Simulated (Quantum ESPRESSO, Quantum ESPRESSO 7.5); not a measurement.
## 1T-PtSe2, 2 layers, AA stacking: a series in the field along the normal

What law, if any, do the results for 1T-PtSe2, 2 layers, AA stacking follow against the field along the normal?

Calculated with Quantum ESPRESSO 7.5; plane-wave DFT, PBE, PseudoDojo fully relativistic norm-conserving pseudopotentials (geometry by pw.x at PBE-D3(BJ), GBRV ultrasoft).

## Step 1: Set-up

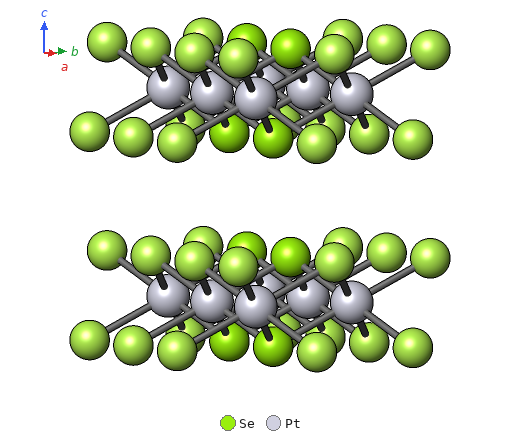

The cell as given, from the side, with the c axis up (selenium green, platinum light grey). 2×1×1 cells are drawn. Some periodic images of atoms are drawn too.

The cell holds 6 atoms: 4 Se and 2 Pt. Its edges and angles: a = 3.750 Å, b = 3.750 Å, c = 24.735 Å, α = 90.0°, β = 90.0°, γ = 120.0°. It derives from PtSe2. Vacuum lies along c.

Set-up: Cell and atoms are relaxed without a field with a D3(BJ) correction and then held. Sawtooth field with dipole correction, 17 Å of vacuum in the starting cell, Fermi-Dirac smearing of 0.002 Ry; bands along a path at each field. Spin-orbit coupling with fully relativistic files.

Members -0.1, 0.2 and -0.2 took the same steps and show in the table alone.

## Step 2: Variable-cell relaxation of the reference

What the set-up leaves free in this member is relaxed.

The input, ref.relax.in:

```
&control
  prefix = 'ref.relax'
  outdir = './out'
  pseudo_dir = './pseudo'
  nstep = 80
  forc_conv_thr = 0.0004
  calculation = 'vc-relax'
  etot_conv_thr = 1e-06
/
&system
  ibrav = 0
  nat = 6
  ntyp = 2
  ecutwfc = 50
  ecutrho = 250
  vdw_corr = 'grimme-d3'
  dftd3_version = 4
  occupations = 'smearing'
  smearing = 'fd'
  degauss = 0.004
/
&electrons
  conv_thr = 1e-09
  mixing_beta = 0.4
  electron_maxstep = 120
  mixing_mode = 'plain'
/
&ions
/
&cell
  cell_dofree = '2Dxy'
  press_conv_thr = 0.3
/
ATOMIC_SPECIES
  Se  78.9710  se_pbe_v1.uspp.F.UPF
  Pt  195.0840  pt_pbe_v1.4.uspp.F.UPF
CELL_PARAMETERS angstrom
  3.75000000000000 0.00000000000000 0.00000000000000
  -1.87500000000000 3.24759526419164 0.00000000000000
  0.00000000000000 0.00000000000000 24.73543559098793
ATOMIC_POSITIONS crystal
  Se  0.666666666700 0.333333333300 0.343636560138
  Pt  0.000000000000 0.000000000000 0.389476015585
  Se  0.333333333300 0.666666666700 0.435315471033
  Se  0.666666666700 0.333333333300 0.564684528967
  Pt  0.000000000000 0.000000000000 0.610523984415
  Se  0.333333333300 0.666666666700 0.656363439862
K_POINTS automatic
  12 12 1 0 0 0
```

Launch:

```sh
> OMP_NUM_THREADS=1 mpirun -n 8 pw.x -nk 8 -in ref.relax.in > ref.relax.out
```

The log of the run:

```text
Program PWSCF v.7.5 starts
[citation notice left out]

     Parallel version (MPI & OpenMP), running on       8 processor cores
     Number of MPI processes:                 8
     Threads/MPI process:                     1

     MPI processes distributed on     1 nodes
[...]
Current dimensions of program PWSCF are:
     Max number of different atomic species (ntypx) = 10
     Max number of k-points (npk) =  40000
     Max angular momentum in pseudopotentials (lmaxx) =  4
     Message from routine setup:
     using ibrav=0 with symmetry is DISCOURAGED, use correct ibrav instead

     K-points division:     npool     =       8
     Subspace diagonalization in iterative solution of the eigenvalue problem:
     a serial algorithm will be used

     G-vector sticks info
     --------------------
     sticks:   dense  smooth     PW     G-vecs:    dense   smooth      PW
     Sum         859     685    199               135529    96931   15517

     Using Slab Decomposition

     bravais-lattice index     =            0
     lattice parameter (alat)  =       7.0865  a.u.
     unit-cell volume          =    2032.8687 (a.u.)^3
     number of atoms/cell      =            6
     number of atomic types    =            2
     number of electrons       =        56.00
     number of Kohn-Sham states=           34
     kinetic-energy cutoff     =      50.0000  Ry
     charge density cutoff     =     250.0000  Ry
     scf convergence threshold =      1.0E-09
     mixing beta               =       0.4000
     number of iterations used =            8  plain     mixing
     energy convergence thresh.=      1.0E-06
     force convergence thresh. =      4.0E-04
     press convergence thresh. =      3.0E-01
     Exchange-correlation=  SLA  PW   PBX  PBC
                           (   1   4   3   4   0   0   0)
     nstep                     =           80

     celldm(1)=   7.086473  celldm(2)=   0.000000  celldm(3)=   0.000000
     celldm(4)=   0.000000  celldm(5)=   0.000000  celldm(6)=   0.000000

     crystal axes: (cart. coord. in units of alat)
               a(1) = (   1.000000   0.000000   0.000000 )
               a(2) = (  -0.500000   0.866025   0.000000 )
               a(3) = (   0.000000   0.000000   6.596116 )

     reciprocal axes: (cart. coord. in units 2 pi/alat)
               b(1) = (  1.000000  0.577350 -0.000000 )
               b(2) = (  0.000000  1.154701  0.000000 )
               b(3) = (  0.000000 -0.000000  0.151604 )

     PseudoPot. # 1 for Se read from file:
     ./pseudo/se_pbe_v1.uspp.F.UPF
     Pseudo is Ultrasoft + core correction, Zval =  6.0
     Generated by new atomic code, or converted to UPF format
     Using radial grid of  877 points,  6 beta functions with:
                l(1) =   0
                l(2) =   0
                l(3) =   1
                l(4) =   1
                l(5) =   2
                l(6) =   2
     Q(r) pseudized with  8 coefficients,  rinner =    1.300   1.300   1.300
                                                       1.300   1.300

     PseudoPot. # 2 for Pt read from file:
     ./pseudo/pt_pbe_v1.4.uspp.F.UPF
     Pseudo is Ultrasoft + core correction, Zval = 16.0
     Generated by new atomic code, or converted to UPF format
     Using radial grid of  985 points,  6 beta functions with:
                l(1) =   0
                l(2) =   0
                l(3) =   1
                l(4) =   1
                l(5) =   2
                l(6) =   2
     Q(r) pseudized with  8 coefficients,  rinner =    1.300   1.300   1.300
                                                       1.300   1.300

     atomic species   valence    mass     pseudopotential
     Se                6.00    78.97100     Se( 1.00)
     Pt               16.00   195.08400     Pt( 1.00)

     12 Sym. Ops., with inversion, found

   Cartesian axes

     site n.     atom                  positions (alat units)
         1        Se     tau(   1) = (   0.5000000   0.2886751   2.2666667  )
         2        Pt     tau(   2) = (   0.0000000   0.0000000   2.5690290  )
         3        Se     tau(   3) = (  -0.0000000   0.5773503   2.8713914  )
         4        Se     tau(   4) = (   0.5000000   0.2886751   3.7247247  )
         5        Pt     tau(   5) = (   0.0000000   0.0000000   4.0270871  )
         6        Se     tau(   6) = (  -0.0000000   0.5773503   4.3294495  )

     --------------------------------------------
     DFT-D3 Dispersion Correction (3-body terms):
     --------------------------------------------
       Reference C6 values for interpolation:

         atom   Coordination number   C6
         Se         0.000           427.35
         Se         0.990           427.57
         Se         1.981           421.05
         Pt         0.000           782.29
         Pt         1.919           692.72
         Pt         6.667           673.75

       Values used:

         atom   Coordination number  R0_AB[au]  C6      C8
         Se         3.897            3.332    421.05  29958.36
         Pt         6.070            3.168    673.75  70061.90
         Se         3.969            3.332    421.05  29958.36
         Se         3.969            3.332    421.05  29958.36
         Pt         6.070            3.168    673.75  70061.90
         Se         3.897            3.332    421.05  29958.36

         Molecular C6 ( Ry / a.u.^6 ) =     17931.24

     number of k points=    19  Fermi-Dirac smearing, width (Ry)=  0.0040
                       cart. coord. in units 2pi/alat
        k(    1) = (   0.0000000   0.0000000   0.0000000), wk =   0.0138889
        k(    2) = (   0.0000000   0.0962250   0.0000000), wk =   0.0833333
        k(    3) = (   0.0000000   0.1924501   0.0000000), wk =   0.0833333
        k(    4) = (   0.0000000   0.2886751   0.0000000), wk =   0.0833333
        k(    5) = (   0.0000000   0.3849002   0.0000000), wk =   0.0833333
        k(    6) = (   0.0000000   0.4811252   0.0000000), wk =   0.0833333
        k(    7) = (   0.0000000  -0.5773503   0.0000000), wk =   0.0416667
        k(    8) = (   0.0833333   0.1443376   0.0000000), wk =   0.0833333
        k(    9) = (   0.0833333   0.2405626   0.0000000), wk =   0.1666667
        k(   10) = (   0.0833333   0.3367877   0.0000000), wk =   0.1666667
[...]
k(   19) = (   0.3333333   0.5773503   0.0000000), wk =   0.0277778

     Dense  grid:   135529 G-vectors     FFT dimensions: (  36,  36, 240)

     Smooth grid:    96931 G-vectors     FFT dimensions: (  32,  32, 216)

     Estimated max dynamical RAM per process >     184.68 MB

[...]
iteration #  9     ecut=    50.00 Ry     beta= 0.40
[...]
negative rho (up, down):  3.542E-01 0.000E+00

[...]
End of self-consistent calculation

[...]
the Fermi energy is     1.3942 ev

!    total energy              =    -596.11769677 Ry
     estimated scf accuracy    <          3.8E-10 Ry
     smearing contrib. (-TS)   =      -0.00003498 Ry
     internal energy E=F+TS    =    -596.11766179 Ry

     The total energy is F=E-TS. E is the sum of the following terms:
     one-electron contribution =   -2655.84970753 Ry
     hartree contribution      =    1338.98049571 Ry
     xc contribution           =    -232.53653214 Ry
     ewald contribution        =     953.43700043 Ry
     DFT-D3 Dispersion         =      -0.14891827 Ry

     convergence has been achieved in   9 iterations

     negative rho (up, down):  3.542E-01 0.000E+00

     Forces acting on atoms (cartesian axes, Ry/au):

     atom    1 type  1   force =     0.00000000    0.00000000   -0.02087200
     atom    2 type  2   force =    -0.00000000    0.00000000    0.00277371
     atom    3 type  1   force =     0.00000000    0.00000000    0.02505029
     atom    4 type  1   force =     0.00000000    0.00000000   -0.02505029
     atom    5 type  2   force =    -0.00000000   -0.00000000   -0.00277371
     atom    6 type  1   force =     0.00000000    0.00000000    0.02087200

     Total force =     0.046279     Total SCF correction =     0.000137

     Computing stress (Cartesian axis) and pressure

     negative rho (up, down):  3.542E-01 0.000E+00
          total   stress  (Ry/bohr**3)                   (kbar)     P=        0.37
  -0.00002916   0.00000000   0.00000000           -4.29        0.00        0.00
  -0.00000000  -0.00002916   0.00000000           -0.00       -4.29        0.00
   0.00000000   0.00000000   0.00006577            0.00        0.00        9.68

     Energy error            =      1.4E-02 Ry
     Gradient error          =      2.5E-02 Ry/Bohr
     Cell gradient error     =      4.3E+00 kbar

     number of scf cycles    =   3
     number of bfgs steps    =   2

     enthalpy           old  =    -596.1037213531 Ry
     enthalpy           new  =    -596.1176967656 Ry

     CASE: enthalpy          _new < enthalpy          _old

     new trust radius        =       0.0695596538 bohr
     new conv_thr            =       0.0000000006 Ry

     new unit-cell volume =   2086.53104 a.u.^3 (   309.19200 Ang^3 )
     density =      3.79191 g/cm^3

CELL_PARAMETERS (angstrom)
   3.799172625  -0.000000000   0.000000000
  -1.899586312   3.290180006   0.000000000
   0.000000000   0.000000000  24.735435591

ATOMIC_POSITIONS (crystal)
Se               0.6666666667        0.3333333333        0.3386947845
Pt               0.0000000000        0.0000000000        0.3898987529
Se               0.3333333333        0.6666666667        0.4405563520
Se               0.6666666667        0.3333333333        0.5594436480
Pt              -0.0000000000       -0.0000000000        0.6101012471
Se               0.3333333333        0.6666666667        0.6613052155

[...]
NEW-OLD atomic charge density approx. for the potential
     New effective cutoffs (rho, wfc):  248.54   49.96

     negative rho (up, down):  3.535E-01 0.000E+00

     total cpu time spent up to now is       83.1 secs

     per-process dynamical memory:   133.5 Mb

[...]
!    total energy              =    -596.12151374 Ry
[...]
Total force =     0.015016     Total SCF correction =     0.000037
[...]
number of bfgs steps    =   3
[...]
new trust radius        =       0.0402186641 bohr
[...]
!    total energy              =    -596.12311981 Ry
[...]
Total force =     0.005686     Total SCF correction =     0.000026
[...]
number of bfgs steps    =   4
[...]
new trust radius        =       0.0442405305 bohr
[...]
!    total energy              =    -596.12500380 Ry
[...]
Total force =     0.008280     Total SCF correction =     0.000014
[...]
number of bfgs steps    =   5
[...]
new trust radius        =       0.0663607958 bohr
[...]
!    total energy              =    -596.13018371 Ry
[...]
Total force =     0.010262     Total SCF correction =     0.000059
[...]
number of bfgs steps    =  19
[...]
new trust radius        =       0.0106229932 bohr
[...]
Self-consistent Calculation

     iteration #  1     ecut=    50.00 Ry     beta= 0.40
     Davidson diagonalization with overlap
     ethr =  1.00E-06,  avg # of iterations =  4.0

     Threshold (ethr) on eigenvalues was too large:
     Diagonalizing with lowered threshold

     Davidson diagonalization with overlap
     ethr =  2.60E-08,  avg # of iterations =  4.8

     negative rho (up, down):  3.441E-01 0.000E+00

     total cpu time spent up to now is      547.6 secs

     total energy              =    -596.13030897 Ry
     estimated scf accuracy    <       0.00001507 Ry

[...]
iteration #  8     ecut=    50.00 Ry     beta= 0.40
[...]
negative rho (up, down):  3.441E-01 0.000E+00

[...]
End of self-consistent calculation

          k = 0.0000 0.0000 0.0000 ( 11979 PWs)   bands (ev):

   -52.0390 -52.0390 -52.0390 -52.0390 -51.9682 -51.9682 -13.7016 -13.2317
   -11.8588 -11.2427  -4.9461  -4.4905  -4.4905  -4.4498  -4.4498  -3.9210
    -2.1756  -2.1756  -2.1547  -2.1547  -0.8710  -0.4510  -0.2980   0.3883
     0.3883   0.6958   0.6958   1.3658   3.3218   3.3218   3.8431   3.8431
     5.3449   5.5792

          k =-0.0000 0.0965 0.0000 ( 12009 PWs)   bands (ev):

   -52.0398 -52.0398 -52.0392 -52.0392 -51.9681 -51.9681 -13.6276 -13.1587
   -11.8502 -11.2640  -4.9181  -4.4972  -4.4485  -4.4351  -4.4008  -3.8352
    -2.2985  -2.2512  -2.2431  -2.2051  -0.9448  -0.7882  -0.3006   0.3241
     0.3895   0.6031   0.7050   1.6153   2.9054   3.1918   3.3596   3.7607
     5.5856   5.8054

          k =-0.0000 0.1929 0.0000 ( 12062 PWs)   bands (ev):

   -52.0418 -52.0418 -52.0397 -52.0397 -51.9678 -51.9678 -13.4142 -12.9501
   -11.8265 -11.3247  -4.8877  -4.4724  -4.3362  -4.3014  -4.2693  -3.6680
    -2.7333  -2.5963  -2.3821  -2.3117  -1.3502  -1.2529  -0.1198   0.2832
     0.3063   0.5423   0.6524   1.2772   2.4620   2.7819   2.9650   3.6021
     6.0275   6.1371

          k =-0.0000 0.2894 0.0000 ( 12118 PWs)   bands (ev):

   -52.0446 -52.0446 -52.0404 -52.0404 -51.9674 -51.9674 -13.0896 -12.6396
   -11.7936 -11.4153  -4.8819  -4.4254  -4.2000  -4.1045  -4.0157  -3.8074
    -3.3020  -2.9286  -2.4632  -2.3637  -1.6117  -1.5030  -0.2186  -0.0388
     0.0172   0.2809   0.3918   0.9077   1.8659   2.8550   2.9714   3.5451
     6.0083   6.4699

          k =-0.0000 0.3859 0.0000 ( 12132 PWs)   bands (ev):

   -52.0473 -52.0473 -52.0411 -52.0411 -51.9670 -51.9670 -12.7085 -12.2919
   -11.7583 -11.5217  -5.0346  -4.6673  -4.2655  -4.1065  -3.9789  -3.7006
    -3.3667  -2.7825  -2.3665  -2.2469  -1.7306  -1.5322  -0.9994  -0.4925
    -0.4583  -0.2884  -0.0883   0.6550   2.1184   2.8753   3.0670   3.6184
     5.8524   6.0349

          k =-0.0000 0.4824 0.0000 ( 12146 PWs)   bands (ev):

   -52.0494 -52.0494 -52.0416 -52.0416 -51.9667 -51.9667 -12.3627 -12.0102
   -11.7322 -11.6226  -5.4472  -5.1854  -4.1227  -4.0775  -3.9269  -3.3747
    -3.1071  -2.6588  -2.0555  -1.9317  -1.7846  -1.4948  -1.3804  -1.2272
    -1.0165  -0.7556  -0.6585   0.2142   2.5585   2.9308   3.1935   3.7198
     5.6679   5.9048

[...]
-11.6841 -11.6674  -5.3117  -5.2303  -4.3387  -4.1116  -3.5190  -3.3349
[key lines of the parts left out:]
total energy              =    -596.13031400 Ry
the Fermi energy is     1.7467 ev
convergence has been achieved in  11 iterations
```

Run time: 12 min. Hardware: 8 MPI ranks of Arm Neoverse V2, shared host; peak memory 1.6 GiB; 1.5 h of CPU time.

Relaxation path (22 of 26):

```csv
step,energy less that of the first step (eV),largest force (eV/Å),volume (Å³)
1,0.0000,2.1477,301.24
2,-0.3856,1.3443,305.75
3,-0.5758,0.6441,308.81
5,-0.6496,0.0799,307.71
6,-0.6752,0.1371,304.73
7,-0.7002,0.1755,300.28
8,-0.7124,0.1177,295.58
9,-0.7135,0.0681,295.28
11,-0.7145,0.0673,295.47
12,-0.7150,0.0820,295.56
13,-0.7161,0.0975,295.69
14,-0.7177,0.1148,295.85
15,-0.7202,0.1343,296.08
16,-0.7239,0.1565,296.41
18,-0.7364,0.1995,297.61
19,-0.7435,0.1916,298.78
20,-0.7457,0.1428,299.53
21,-0.7474,0.0826,299.70
22,-0.7481,0.0561,299.54
24,-0.7487,0.0011,299.06
25,-0.7487,0.0006,299.06
26,-0.7484,0.0007,299.06
```

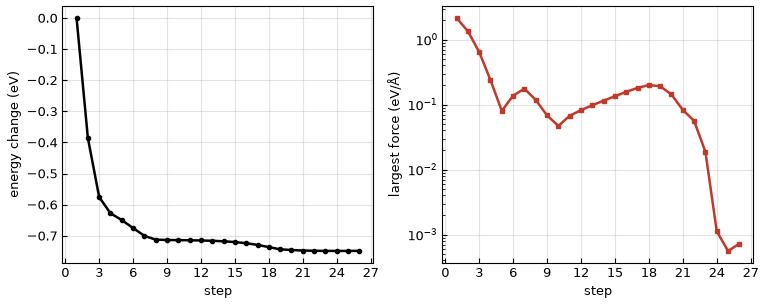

Energy and largest force along the relaxation.

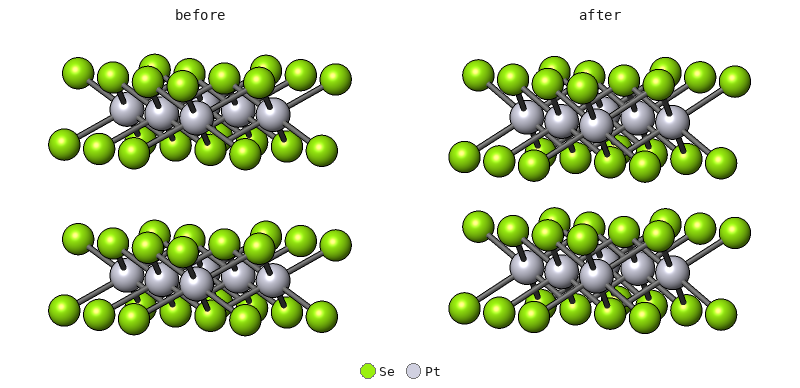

The structure before and after the relaxation, drawn at the same scale.

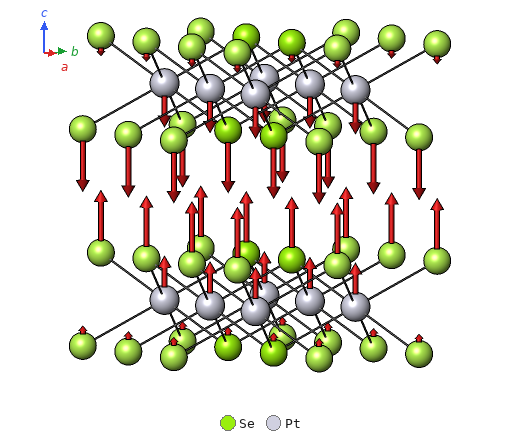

Displacements in the relaxation, exaggerated, measured against the changing cell; the longest in the cell stands for 0.41 Å. 2×1×1 cells are drawn. Some periodic images of atoms are drawn too.

```csv
cell as run,before,after,change
a (Å),3.750,3.736,-0.4 %
b (Å),3.750,3.736,-0.4 %
```

The atoms that moved most (Å, along periodic axes as changes of fractional coordinates times the final cell, across vacuum about the mean position):

```csv
atom,dx,dy,dz,length
Se3,0.000,0.000,0.410,0.410
Se4,0.000,0.000,-0.410,0.410
Pt5,0.000,0.000,-0.256,0.256
Pt2,0.000,0.000,0.256,0.256
Se1,0.000,0.000,0.071,0.071
Se6,0.000,0.000,-0.071,0.071
```

 The last row is no step: it is a fresh SCF in the final cell with a new plane-wave basis, +0 meV from the row before.

Numbers from this step:

| Item | Value |
| --- | --- |
| free energy | -8110.7671 eV |
| energy at zero smearing | -8110.7649 eV |
| Fermi energy | 1.745 eV |

(Continued in part 2 of 4.)

[Logs are printed without paths, hosts, clocks, repeated set-up lines and the standing remarks that a program may print on its own settings, such as how far it seeks lower states.]

[Hosts, paths, dates, database ids (printed as entryN), source tags and the programs' standing remarks are cut or masked in the printed files.]

[Maps of the electrostatic potential energy from the unnamed code leave out the sawtooth potential of an applied field or a dipole correction, so their vacuum need not be flat; planar profiles and work functions include it.]
